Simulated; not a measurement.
# C2H5NSi (SMILES NC#C[SiH3]): what the fields show

Input file:

```
crystal:
  periodic: [false, false, false]
  atoms:
    - { symbol: "N", position_ang: [0.0578, 2.3768, -0.7718] }
    - { symbol: C, position_ang: [-0.0252, 1.0452, -0.2984] }
    - { symbol: C, position_ang: [-0.0808, -0.0785, 0.0905] }
    - { symbol: Si, position_ang: [-0.0243, -1.8183, 0.7429] }
    - { symbol: H, position_ang: [0.76456, 2.97973, -0.41509] }
    - { symbol: H, position_ang: [-0.84739, 2.93524, -0.70873] }
    - { symbol: H, position_ang: [1.301, -2.3867, 0.8485] }
    - { symbol: H, position_ang: [-0.847, -2.6807, -0.1726] }
    - { symbol: H, position_ang: [-0.7172, -1.8653, 2.136] }
basis:
  gaussian: { orbitals: def2-SVP }
hamiltonian:
  xc: pbe0
  dispersion: d4
relax:
  f_tol: 0.015
  max_steps: 40
output:
  orbitals: {}
```

Launched as:

```sh
dft run input.yaml --threads 1 --pin off --max-ram 2048MiB --backend cpu --events-out ev --progress --plain --runs-dir out
```

The fields are those of the relaxed geometry.

The calculation used an electronic-structure code, RKS PBE0-D4/def2-SVP.

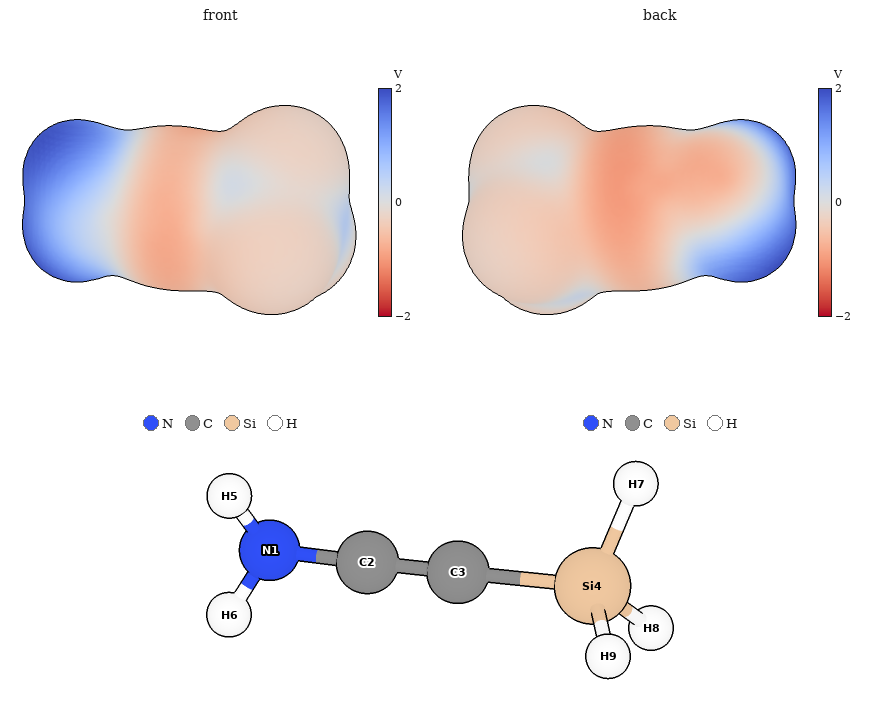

Figure 1. The molecular electrostatic potential painted on the density surface at 0.001 e/bohr³, seen from the front and from behind; red is negative and blue positive. The bare structure is drawn below in the same view.

### Describe the electrostatic potential map.

The most negative region (about −1.0 V) lies over C2 and C3, the most positive (about +1.9 V) over H5 and H6.

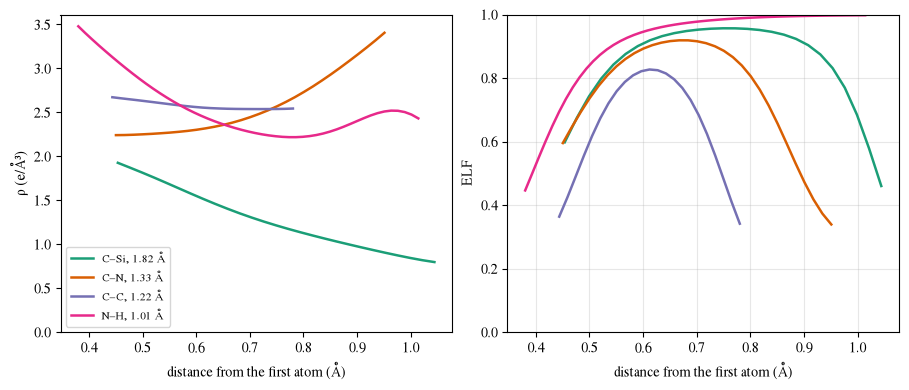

Figure 2. Electron density and electron localisation function along straight lines between neighbouring atoms. The curves leave out the atomic cores.

### Compare the contacts.

C–Si (1.82 Å): ρ at the midpoint is about 0.96 e/Å³; the ELF peaks at about 0.95 between the atoms: a covalent bond.
C–N (1.33 Å): the density is about 2.4 e/Å³ at the midpoint; the ELF peaks at about 0.90 between the atoms (localised, covalent bonding).
C–C (1.22 Å): ρ is about 2.6 e/Å³ halfway; the ELF peaks at about 0.85 between the atoms (a short, multiple covalent bond).
N–H (1.01 Å): the density is about 2.8 e/Å³ at the midpoint; the ELF climbs to about 1 towards the hydrogen, as it does in any bond to H (a covalent bond by its length).

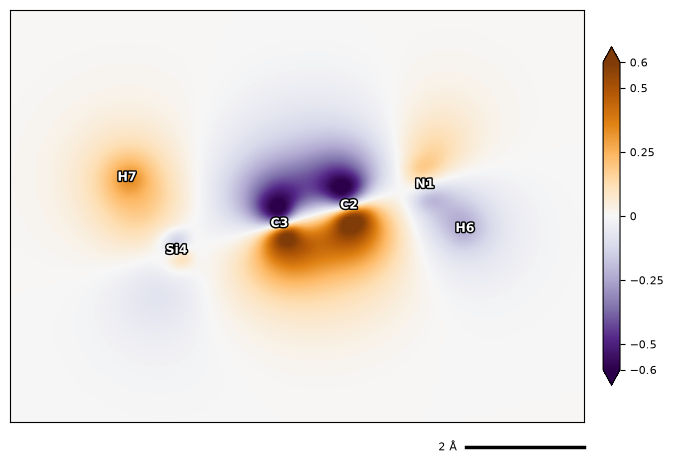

Figure 3. The HOMO−1 on the plane of atoms C2, N1 and H6 (values in Å⁻³ᐟ²; the overall sign is arbitrary).

### Where does this orbital lie, and at what energy?

By Hirshfeld shares it lies mainly on C2 (about 40 %) and C3 (about 35 %); π-bonding across C2–C3. Its energy is −7.70 eV.

Time and hardware: the PBE0-D4/def2-SVP relaxation behind this (9 atoms in its input) took 29 s of wall time on one thread of Intel Xeon at 2.7 GHz, with a peak memory of 0.17 GiB. The host was shared, so the time is rough. The program was a development build.
